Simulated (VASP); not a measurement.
Geometry relaxation of Cd2CuO3 (part 3 of 5)

Cd2CuO3 (6 atoms in the cell); Kohn-Sham DFT of a periodic cell, PBE, VASP PAW PBE potentials, recommended, no spin polarisation (VASP 6.6.1); cutoff 520 eV, 4×4×2 k-mesh, Gaussian smearing of 0.15 eV. The structure was made by a generator; it need not be a known phase.

Geometry of the input (Å; fractional positions):
```
3.9786  0.0000  0.0000
-1.9893  3.4456  0.0000
0.0000  0.0000  6.4699
Cd 0.3333  0.6667  0.0000
Cd 0.6667  0.3333  0.0000
Cu 0.0000  0.0000  0.0000
O  0.0000  0.0000  0.2603
O  0.0000  0.0000  0.7397
O  0.0000  0.0000  0.5000
```

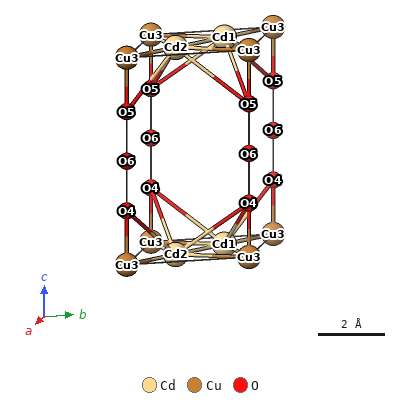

*The structure as given in the input (ball-and-stick view of the cell of the calculation, seen slightly off an axis; atoms are numbered from 1 in the order of the input). An atom can appear more than once, as a periodic image.*

### Parts of OUTCAR, continued
```
 Subroutine GETGRP returns: Found 24 space group operations
 (whereof 24 operations were pure point group operations)
 out of a pool of 24 trial point group operations.

The dynamic configuration has the point symmetry D_6h.

 Subroutine INISYM returns: Found 24 space group operations
 (whereof 24 operations are pure point group operations),
 and found     1 'primitive' translations

----------------------------------------------------------------------------------------

                                     Primitive cell

  volume of cell :      88.6954

  direct lattice vectors                    reciprocal lattice vectors
     3.978649420  0.000000000  0.000000000     0.251341572  0.145112124  0.000000000
    -1.989324710  3.445611470  0.000000000     0.000000000  0.290224249  0.000000000
     0.000000000  0.000000000  6.469921570     0.000000000  0.000000000  0.154561379

  length of vectors
     3.978649420  3.978649420  6.469921570     0.290224249  0.290224249  0.154561379

  position of ions in fractional coordinates (direct lattice)
     0.333333330  0.666666670  0.000000000
     0.666666670  0.333333330  0.000000000
     0.000000000  0.000000000  0.000000000
     0.000000000  0.000000000  0.260258990
     0.000000000  0.000000000  0.739741010
     0.000000000  0.000000000  0.500000000

  ion indices of the primitive-cell ions
   primitive index   ion index
                 1           1
                 2           2
                 3           3
                 4           4
                 5           5
                 6           6

----------------------------------------------------------------------------------------

 KPOINTS: Automatic mesh

Automatic generation of k-mesh.
 Grid dimensions read from file:
 generate k-points for:    4    4    2

 Generating k-lattice:

  Cartesian coordinates                     Fractional coordinates (reciprocal lattice)
     0.062835393  0.036278031  0.000000000     0.250000000  0.000000000  0.000000000
     0.000000000  0.072556062  0.000000000     0.000000000  0.250000000  0.000000000
     0.000000000  0.000000000  0.077280690     0.000000000  0.000000000  0.500000000

  Length of vectors
     0.072556062  0.072556062  0.077280690

  Shift w.r.t. Gamma in fractional coordinates (k-lattice)
     0.000000000  0.000000000  0.000000000

 Subroutine IBZKPT returns following result:
 ===========================================

 Found      8 irreducible k-points:

 Following reciprocal coordinates:
            Coordinates               Weight
  0.000000  0.000000  0.000000      1.000000
  0.250000  0.000000  0.000000      6.000000
  0.500000  0.000000  0.000000      3.000000
  0.250000  0.250000  0.000000      6.000000
  0.000000  0.000000  0.500000      1.000000
  0.250000  0.000000  0.500000      6.000000
  0.500000  0.000000  0.500000      3.000000
  0.250000  0.250000  0.500000      6.000000
   k-points           NKPTS =      8   k-points in BZ     NKDIM =      8   number of bands    NBANDS=     31
   number of dos      NEDOS =    301   number of ions     NIONS =      6
   total plane-waves  NPLWV =  20736
   dimension x,y,z NGX =    24 NGY =   24 NGZ =   36
   dimension x,y,z NGXF=    48 NGYF=   48 NGZF=   72
   ions per type =               2   1   3
   NGX,Y,Z   is equivalent  to a cutoff of  10.03, 10.03,  9.25 a.u.
   NGXF,Y,Z  is equivalent  to a cutoff of  20.06, 20.06, 18.50 a.u.
 SYSTEM =  Cd2CuO3
   PREC   = normal    normal or accurate (medium, high low for compatibility)
   ISTART =      0    job   : 0-new  1-cont  2-samecut
   ICHARG =      2    charge: 1-file 2-atom 10-const
   ISPIN  =      1    spin polarized calculation?
   LNONCOLLINEAR =      F non collinear calculations
   LSORBIT =      F    spin-orbit coupling
   LASPH  =      T    aspherical Exc in radial PAW
   ENCUT  =  520.0 eV  38.22 Ry    6.18 a.u.   7.40  7.40 12.03*2*pi/ulx,y,z
   NELM   =     60;   NELMIN=  2; NELMDL= -5     # of ELM steps
   EDIFF  = 0.1E-03   stopping-criterion for ELM
   LREAL  =      F    real-space projection
   EDIFFG = -.8E-01   stopping-criterion for IOM
   NSW    =     24    number of steps for IOM
   IBRION =      2    ionic relax: 0-MD 1-quasi-New 2-CG
   NFREE  =      1    steps in history (QN), initial steepest desc. (CG)
   ISIF   =      3    stress and relaxation
   ISYM   =      2    0-nonsym 1-usesym 2-fastsym
   POTIM  = 0.5000    time-step for ionic-motion
   TEBEG  =    0.0;   TEEND  =   0.0 temperature during run
   PSTRESS=    0.0 pullay stress
   NELECT =      53.0000    total number of electrons
   NUPDOWN=      -1.0000    fix difference up-down
   EMIN   =  10.00;   EMAX   =-10.00  energy-range for DOS
   EFERMI =   0.00;   METHOD = LEGACY
   ISMEAR =     0;   SIGMA  =   0.15  broadening in eV -4-tet -1-fermi 0-gaus
   EFERMI_NEDOS =   21; number of points for ismear=-14 and -15
   IALGO  =     68    algorithm
   IMIX   =      4    mixing-type and parameters
     AMIX     =   0.40;   BMIX     =  1.00
     AMIX_MAG =   1.60;   BMIX_MAG =  1.00
  volume/ion in A,a.u.               =      14.78        99.76
  Fermi-wavevector in a.u.,A,eV,Ry     =   1.378901  2.605745 25.869686  1.901368
  Thomas-Fermi vector in A             =   2.503920
   LORBIT       =      0    0 simple, 1 ext, 2 COOP (PROOUT), +10 PAW based schemes
   GGA     = PE    functional components
   LHFCALC =     F    Hartree Fock is set to
   AEXX    =    0.0000 exact exchange contribution
   IVDW    =     0    specifies the selected vdW correction
   LEPSILON=     F    determine dielectric tensor
   LRPA    =     F    only Hartree local field effects (RPA)
 conjugate gradient relaxation of ions
 non-spin polarized calculation
 RMM-DIIS sequential band-by-band and
 Gauss-broadening in eV      SIGMA  =   0.15
  energy-cutoff  :      520.00
  volume of cell :       88.70
 maximum number of plane-waves:      2424
   NGX = 15   NGY = 15   NGZ = 25

--------------------------------------- Ionic step        1  -------------------------------------------

 number of electron      52.9999989 magnetization

 Free energy of the ion-electron system (eV)
  ---------------------------------------------------
  ext. energy  EPLUGINS =         0.00000000
  ---------------------------------------------------
  free energy    TOTEN  =       -10.15870584 eV

  energy without entropy =      -10.11219167  energy(sigma->0) =      -10.13544876

------------------------ aborting loop because EDIFF is reached ----------------------------------------

  FORCE on cell =-STRESS in cart. coord.  units (eV):
  Direction    XX          YY          ZZ          XY          YZ          ZX
  --------------------------------------------------------------------------------------
  -------------------------------------------------------------------------------------
  Total       42.2621320     42.2621320     23.8646038      0.0000000      0.0000000      0.0000000
  in kB      763.4155317    763.4155315    431.0858993      0.0000000      0.0000000      0.0000000
  external PRESSURE =     652.6389875 kB  Pullay stress =       0.0000000 kB

 VOLUME and BASIS-vectors are now :
 -----------------------------------------------------------------------------
  energy-cutoff  :      520.00
  volume of cell :       88.70
      direct lattice vectors                 reciprocal lattice vectors
     3.978649420  0.000000000  0.000000000     0.251341572  0.145112124  0.000000000
    -1.989324710  3.445611470  0.000000000     0.000000000  0.290224249  0.000000000
     0.000000000  0.000000000  6.469921570     0.000000000  0.000000000  0.154561379

 POSITION                                       TOTAL-FORCE (eV/Angst)
 -----------------------------------------------------------------------------------
     -0.00000      2.29707      0.00000        -0.000000      0.000000     -0.000000
      1.98932      1.14854      0.00000        -0.000000      0.000000     -0.000000
      0.00000      0.00000      0.00000        -0.000000      0.000000     -0.000000
      0.00000      0.00000      1.68386         0.000000      0.000000      2.807521
      0.00000      0.00000      4.78607        -0.000000     -0.000000     -2.807521
      0.00000      0.00000      3.23496        -0.000000      0.000000     -0.000000
 -----------------------------------------------------------------------------------
    total drift:                                0.000000     -0.000000      0.000000

  FREE ENERGIE OF THE ION-ELECTRON SYSTEM (eV)
  ---------------------------------------------------
  free  energy   TOTEN  =       -10.1587058422 eV

  energy  without entropy=      -10.1121916741  energy(sigma->0) =      -10.13544876

--------------------------------------- Ionic step        2  -------------------------------------------

 number of electron      52.9999848 magnetization

------------------------ aborting loop because EDIFF is reached ----------------------------------------

  FORCE on cell =-STRESS in cart. coord.  units (eV):
  Direction    XX          YY          ZZ          XY          YZ          ZX
  --------------------------------------------------------------------------------------
  -------------------------------------------------------------------------------------
  Total      -17.9919401    -17.9919401    -19.5625913      0.0000000     -0.0000000      0.0000000
  in kB     -151.9043969   -151.9043968   -165.1652697      0.0000000     -0.0000000      0.0000000
  external PRESSURE =    -156.3246878 kB  Pullay stress =       0.0000000 kB

 VOLUME and BASIS-vectors are now :
 -----------------------------------------------------------------------------
  energy-cutoff  :      520.00
  volume of cell :      189.77
      direct lattice vectors                 reciprocal lattice vectors
     5.330619305  0.000000000  0.000000000     0.187595464  0.108308291  0.000000000
    -2.665309652  4.616451735  0.000000000     0.000000000  0.216616583  0.000000000
     0.000000000  0.000000000  7.711382873     0.000000000 -0.000000000  0.129678427

 POSITION                                       TOTAL-FORCE (eV/Angst)
 -----------------------------------------------------------------------------------
     -0.00000      3.07763      7.71138        -0.000000     -0.000000      0.000000
      2.66531      1.53882      7.71138        -0.000000     -0.000000     -0.000000
      5.33062      0.00000      7.71138        -0.000000     -0.000000      0.000000
      0.00000      0.00000      2.16839         0.000000      0.000000      0.469986
      2.66531      4.61645      5.54299         0.000000      0.000000     -0.469986
      5.33062      0.00000      3.85569        -0.000000     -0.000000      0.000000
 -----------------------------------------------------------------------------------
    total drift:                                0.000000     -0.000000      0.000000

  FREE ENERGIE OF THE ION-ELECTRON SYSTEM (eV)
  ---------------------------------------------------
  free  energy   TOTEN  =       -10.1871111043 eV

  energy  without entropy=      -10.0795042603  energy(sigma->0) =      -10.13330768

--------------------------------------- Ionic step        3  -------------------------------------------

 number of electron      52.9999886 magnetization

------------------------ aborting loop EDIFF was not reached (unconverged)  ----------------------------

  FORCE on cell =-STRESS in cart. coord.  units (eV):
  Direction    XX          YY          ZZ          XY          YZ          ZX
  --------------------------------------------------------------------------------------
  -------------------------------------------------------------------------------------
  Total       19.4517382     19.4517381     10.7042280      0.0000000      0.0000000      0.0000000
  in kB      249.5656068    249.5656067    137.3351392      0.0000000      0.0000000      0.0000000
  external PRESSURE =     212.1554509 kB  Pullay stress =       0.0000000 kB

 VOLUME and BASIS-vectors are now :
 -----------------------------------------------------------------------------
  energy-cutoff  :      520.00
  volume of cell :      124.88
      direct lattice vectors                 reciprocal lattice vectors
     4.542622954  0.000000000  0.000000000     0.220137134  0.127096234  0.000000000
    -2.271311477  3.934026877  0.000000000     0.000000000  0.254192468  0.000000000
     0.000000000  0.000000000  6.987796507     0.000000000 -0.000000000  0.143106629

 POSITION                                       TOTAL-FORCE (eV/Angst)
 -----------------------------------------------------------------------------------
     -0.00000      2.62268      0.00000         0.000000     -0.000000     -0.000000
      2.27131      1.31134      0.00000         0.000000      0.000000     -0.000000
      0.00000      0.00000      0.00000         0.000000      0.000000     -0.000000
      0.00000      0.00000      1.89339        -0.000000     -0.000000     -0.760482
      0.00000      0.00000      5.09441        -0.000000      0.000000      0.760482
      0.00000      0.00000      3.49390         0.000000      0.000000     -0.000000
 -----------------------------------------------------------------------------------
    total drift:                                0.000000     -0.000000      0.000000

  FREE ENERGIE OF THE ION-ELECTRON SYSTEM (eV)
  ---------------------------------------------------
  free  energy   TOTEN  =       133.6955063765 eV

  energy  without entropy=      133.7202542305  energy(sigma->0) =      133.70788030

 E-fermi :   0.0243     XC(G=0):  -7.5223     alpha+bet : -4.3903

 val. band max:        0.0043725323   @ k =   0.2500   0.2500   0.0000
 cond. band min:       0.1192725020   @ k =   0.5000   0.0000   0.5000
 fundamental gap:      0.1148999697
 Fermi energy:         0.0242889091

 k-point     1 :       0.0000    0.0000    0.0000
  band No.  band energies     occupation
      1     -20.1378      2.00000
      2     -18.6772      2.00000
      3     -15.9295      2.00000
      4     -14.5170      2.00000
      5     -14.5170      2.00000
      6     -14.2664      2.00000
      7     -10.3471      2.00000
      8      -9.9127      2.00000
      9      -9.9127      2.00000
     10      -9.8242      2.00000
     11      -9.8242      2.00000
     12      -9.8220      2.00000
     13      -9.8219      2.00000
     14      -9.3757      2.00000
     15      -9.3757      2.00000
     16      -9.2945      2.00000
     17      -7.5025      2.00000
     18      -7.3073      2.00000
     19      -4.0569      2.00000
     20      -4.0562      2.00000
     21      -3.0500      2.00000
     22      -3.0491      2.00000
     23      -2.4300      2.00000
     24      -0.5059      2.00000
     25      -0.5053      2.00000
     26       1.4351      0.00000
     27       1.8333      0.00000
     28       2.2401      0.00000
     29       3.2740      0.00000
     30      18.2156      0.00000
     31      38.9111      0.00000
```

Time and hardware: the PBE cell relaxation behind this (6 atoms in its input) took 3.9 min (wall time) on one MPI rank of Intel Xeon Platinum 8488C (Sapphire Rapids). Command: `mpirun -np 1 vasp_std > vasp.out`. The host was shared with other jobs, which can slow a run.
